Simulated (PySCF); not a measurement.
**Run report: C4H12Al2Cl2, NMR shielding calculation**

C4H12Al2Cl2, SMILES C[C](C)(C)[AlH-]1[Cl+][AlH2-][Cl+]1, computed with GIAO PBE0/pcSseg-1 NMR shielding, non-relativistic, IEF-PCM tetrahydrofuran (PySCF 2.14.0).

The geometry comes from this level: PBE0-D3(BJ)/def2-SVP. It belongs to a series of runs on one base structure; here: solvent tetrahydrofuran. Figures and captions count atoms from 1; the log counts them from 0 in places.

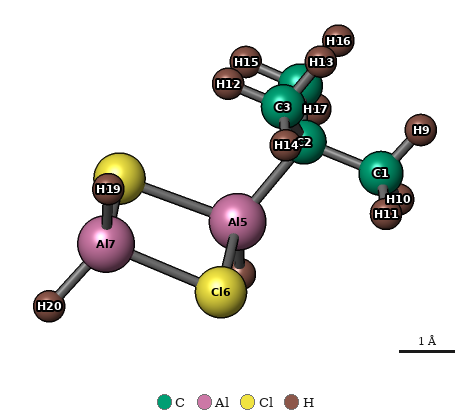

Fig. 1: The input geometry (ball-and-stick view, seen at an oblique angle; atoms are numbered from 1 in the order of the input). Sticks mark near contacts. Bond lengths as drawn: Al–C 1.97 Å, Al–Cl 2.31 to 2.33 Å, Al–H 1.58 Å, C–C 1.53 Å and C–H 1.10 to 1.11 Å.

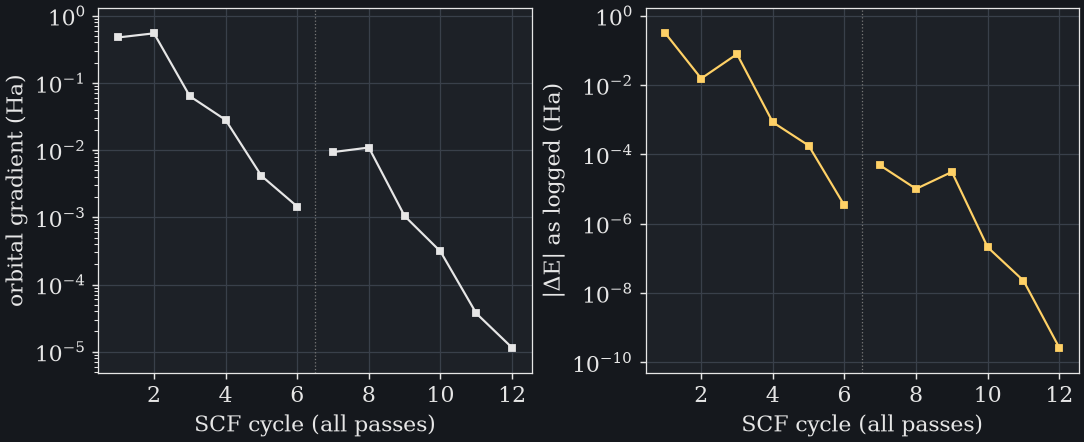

Fig. 2: Convergence of the self-consistent field: orbital gradient and size of the energy change against the SCF cycle. The dotted line marks the change from a coarse to the final integration grid. The first 6 cycles use a coarse grid, the final grid takes over at cycle 7, and the field converges after 12 cycles in all.

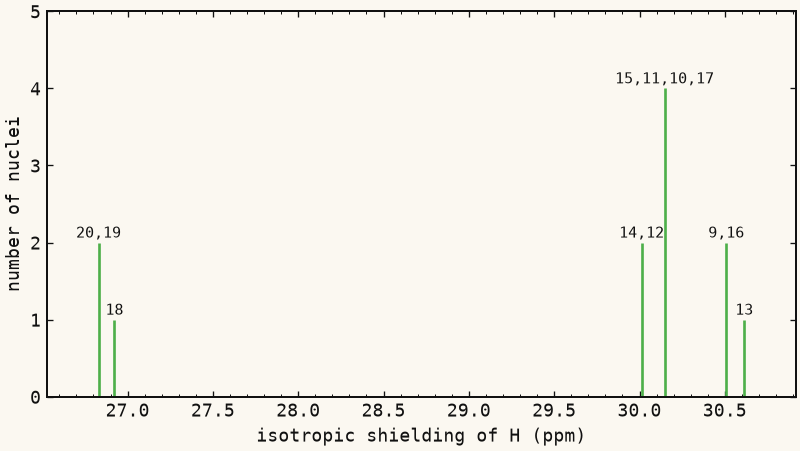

Fig. 3: Isotropic shieldings of the hydrogen nuclei in this fixed geometry, labelled by atom number; shielding grows to the right, so chemical shift grows to the left. The least shielded is H20 (26.8 ppm), the most shielded H13 (30.6 ppm).

The input and output of the run follow.

Input file
```
{"job": {"kind": "nmr", "xc": "PBE0", "basis": "pcSseg-1", "solvent": "tetrahydrofuran", "pop": false}, "charge": 0, "multiplicity": 1}
C     -1.437871    -1.346992    -1.050973
C     -0.861827    -0.226004    -0.179192
C     -0.613046     1.020860    -1.028137
C     -1.837008     0.102392     0.956229
Al     0.806703    -0.886389     0.632685
Cl     2.452954    -0.887768    -1.011510
Al     3.422743     0.979501    -0.047540
Cl     1.861635     0.920464     1.655500
H     -2.401339    -1.036487    -1.498595
H     -1.633792    -2.267382    -0.474881
H     -0.766553    -1.609927    -1.885853
H     -0.191227     1.848615    -0.434610
H     -1.559694     1.385530    -1.469290
H      0.080494     0.823251    -1.861479
H     -1.458697     0.906841     1.609432
H     -2.806821     0.447794     0.549623
H     -2.050672    -0.773498     1.592514
H      1.022323    -2.159274     1.543441
H      3.106590     2.224966    -0.962156
H      4.817711     0.550419     0.549846
```

The first line tells a small driver script what to run in PySCF; the rest is the geometry in Å.

Launch command:
```bash
OMP_NUM_THREADS=1 python <driver script> task.json out
```

Output
```
coarse grid: 18280 points
cycle   1  E = -1564.1513913997  dE =  3.110e-01  |g| = 4.752e-01  |ddm| = 3.828e+00
cycle   2  E = -1564.1359730656  dE =  1.542e-02  |g| = 5.476e-01  |ddm| = 1.043e+00
cycle   3  E = -1564.2141872818  dE = -7.821e-02  |g| = 6.351e-02  |ddm| = 5.814e-01
cycle   4  E = -1564.2150300812  dE = -8.428e-04  |g| = 2.814e-02  |ddm| = 9.232e-02
cycle   5  E = -1564.2152096538  dE = -1.796e-04  |g| = 4.141e-03  |ddm| = 2.924e-02
cycle   6  E = -1564.2152129995  dE = -3.346e-06  |g| = 1.449e-03  |ddm| = 4.826e-03
final grid: 156568 points
cycle   7  E = -1564.2612938378  dE = -4.779e-05  |g| = 9.356e-03  |ddm| = 3.353e-02
cycle   8  E = -1564.2612837644  dE =  1.007e-05  |g| = 1.093e-02  |ddm| = 1.802e-02
cycle   9  E = -1564.2613148833  dE = -3.112e-05  |g| = 1.044e-03  |ddm| = 1.036e-02
cycle  10  E = -1564.2613150915  dE = -2.082e-07  |g| = 3.106e-04  |ddm| = 1.208e-03
cycle  11  E = -1564.2613151141  dE = -2.259e-08  |g| = 3.725e-05  |ddm| = 2.680e-04
cycle  12  E = -1564.2613151143  dE = -2.628e-10  |g| = 1.148e-05  |ddm| = 5.390e-05
converged SCF energy = -1564.2613151143

GIAO shielding tensors (ppm)
atom      isotropic    diamagn.    paramagn.     s11        s22        s33       span
  0 C      159.053     247.203     -88.150    144.853    145.559    186.747     41.894
  1 C      167.751     246.019     -78.268    164.029    169.536    169.689      5.659
  2 C      157.504     249.470     -91.965    142.164    146.443    183.904     41.740
  3 C      159.076     247.707     -88.630    144.951    145.618    186.661     41.710
  4 Al     409.771     796.606    -386.835    343.866    349.751    535.695    191.828
  5 Cl     934.089    1151.920    -217.831    834.503    967.182   1000.582    166.079
  6 Al     419.762     792.901    -373.139    361.300    379.022    518.964    157.664
  7 Cl     934.557    1152.122    -217.564    834.810    967.989   1000.873    166.063
  8 H       30.504      30.227       0.278     26.929     27.694     36.890      9.962
  9 H       30.152      30.208      -0.057     25.905     27.363     37.187     11.281
 10 H       30.141      30.693      -0.551     24.932     29.440     36.051     11.119
 11 H       30.013      32.856      -2.842     25.261     29.812     34.967      9.706
 12 H       30.614      31.652      -1.039     26.817     28.130     36.894     10.077
 13 H       30.012      32.740      -2.728     25.237     29.797     35.002      9.765
 14 H       30.131      31.136      -1.004     24.841     29.652     35.900     11.060
 15 H       30.513      30.526      -0.014     26.940     27.699     36.899      9.959
 16 H       30.164      30.520      -0.355     25.976     27.335     37.182     11.206
 17 H       26.923      29.744      -2.821     23.330     24.454     32.985      9.655
 18 H       26.833      28.552      -1.719     23.624     24.806     32.069      8.445
 19 H       26.827      27.142      -0.316     23.550     23.944     32.986      9.436
```

Summary

- outcome: converged
- total energy: −1564.261315 hartree
- HOMO: −7.03 eV
- LUMO: −0.45 eV
- dipole moment: 0.90 D
- isotropic shielding, C: 157.5 to 167.8 ppm
- isotropic shielding, Al: 409.8 to 419.8 ppm
- isotropic shielding, Cl: 934.1 to 934.6 ppm
- isotropic shielding, H: 26.8 to 30.6 ppm
- hardware: 1 CPU thread, shared host
- wall time: 38 s
- peak memory: 1.2 GiB

Hardware: one thread of Arm Neoverse V2. The machine was shared with other jobs.
